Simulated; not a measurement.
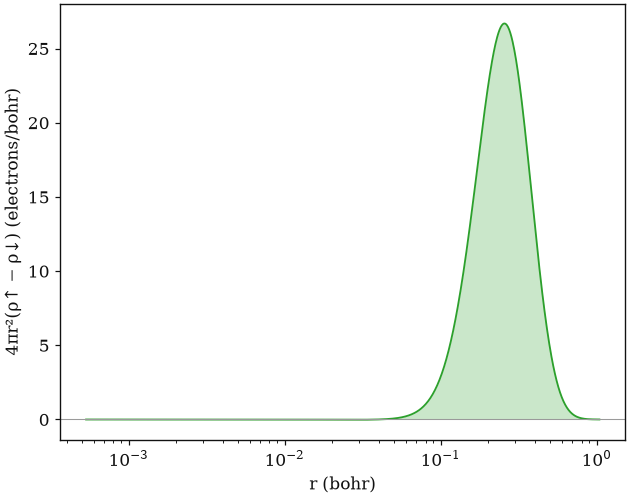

System: the plutonium ion Pu⁴¹⁺, configuration [Kr] 4d10 4f7 (high spin). Method: scalar-relativistic Kohn-Sham, PBE, spin-polarised, spherical densities, finite nucleus; computed with the in-house radial solver.

The plot shows the radial spin density.

Q: Read the plot.

Answer: The curve integrates to 7 unpaired electrons, held by 4f (+7). Its largest value, 26.7 electrons/bohr, lies near r = 0.26 bohr. Regions of the opposite sign are negligible.

The run behind this took 0.22 s of wall time on one thread (processor not recorded).
